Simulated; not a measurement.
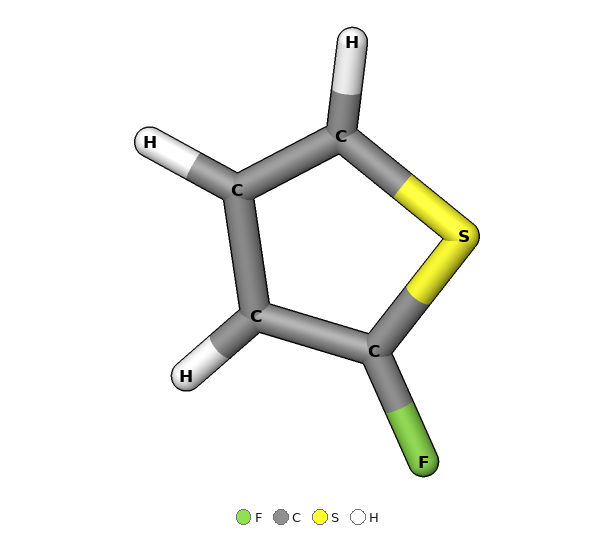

The picture shows the input geometry.

The calculation was set up as follows.

```yaml
crystal:
  periodic: [false, false, false]
  atoms:
    - {symbol: F, position_ang: [1.978823, 0.831721, -1.512981]}
    - {symbol: C, position_ang: [0.935783, 0.502322, -0.766527]}
    - {symbol: C, position_ang: [0.746130, -0.665090, -0.104743]}
    - {symbol: C, position_ang: [-0.492416, -0.653188, 0.590454]}
    - {symbol: C, position_ang: [-1.186393, 0.505458, 0.431748]}
    - {symbol: S, position_ang: [-0.351487, 1.618360, -0.569402]}
    - {symbol: H, position_ang: [1.454594, -1.480951, -0.117700]}
    - {symbol: H, position_ang: [-0.851364, -1.481002, 1.186936]}
    - {symbol: H, position_ang: [-2.145270, 0.776069, 0.845115]}
basis:
  gaussian: {orbitals: def2-SVP}
hamiltonian: {xc: {name: r2SCAN}, dispersion: d3bjatm}
md: {timestep: 2 fs, n_steps: 50, ensemble: nvt_langevin, temperature: 1500, initial_velocities: maxwell_boltzmann, friction: 0.01, seed: 97}
```

Command:

```sh
dft run in.yaml --threads 4 --pin off --events-out ev --progress --plain --max-ram 10444MiB
```

Result (its end):

```
mean field -17734.09643558 eV, -651.7160234053 hartree, gradient 1.8e-5 eV, S^2 0.000000; 1 other end points of the search recorded, 0 dependent functions left out
the calculation of the forces begins
reference -17734.09644301 eV, -651.7160236783 hartree; 26, 26 occupied and 77, 77 virtual orbitals, 1159 factors
md step    50: t =   100.00 fs  T =  1157.3 K  F+E_penalty+E_count = -17734.15918746 eV  E_kin = 1.346342 eV  (33 SCF iters, 3 dispersion substeps)
Total energy: -17734.15919488 eV, -651.7183297672 hartree
Atom 0 at     1.654006     0.167212    -1.261164 Å, force     0.658854    -0.804062    -0.045933 eV/Å
Atom 1 at     0.482822     0.201716    -0.673829 Å, force    -1.215103     1.258922     0.434820 eV/Å
Atom 2 at    -0.019336    -0.418133     0.429226 Å, force     0.908667    -2.045826     0.398258 eV/Å
Atom 3 at    -1.299505    -0.100742     0.901608 Å, force    -1.750418     4.787552    -2.243904 eV/Å
Atom 4 at    -1.829912     1.102386     0.085686 Å, force     1.625818    -1.250499     0.954648 eV/Å
Atom 5 at    -0.573412     1.414332    -1.171683 Å, force    -2.187859     1.354786     0.177927 eV/Å
Atom 6 at     0.587739    -1.219379     0.812677 Å, force     0.216074    -0.609779     0.669434 eV/Å
Atom 7 at    -1.772093    -0.466008     1.825498 Å, force     0.108324    -0.016408    -0.409494 eV/Å
Atom 8 at    -2.630978     1.999077     0.163583 Å, force     1.635643    -2.674686     0.064243 eV/Å
Dipole moment:    -0.123576    -0.008749     0.202217 e Å
```

Self-consistency was reached.

Time and hardware: the calculation behind this (9 atoms in its input) took 94 s of wall time on 4 threads of Arm Neoverse V1. The host was shared, so the time is rough. The program was a development build.
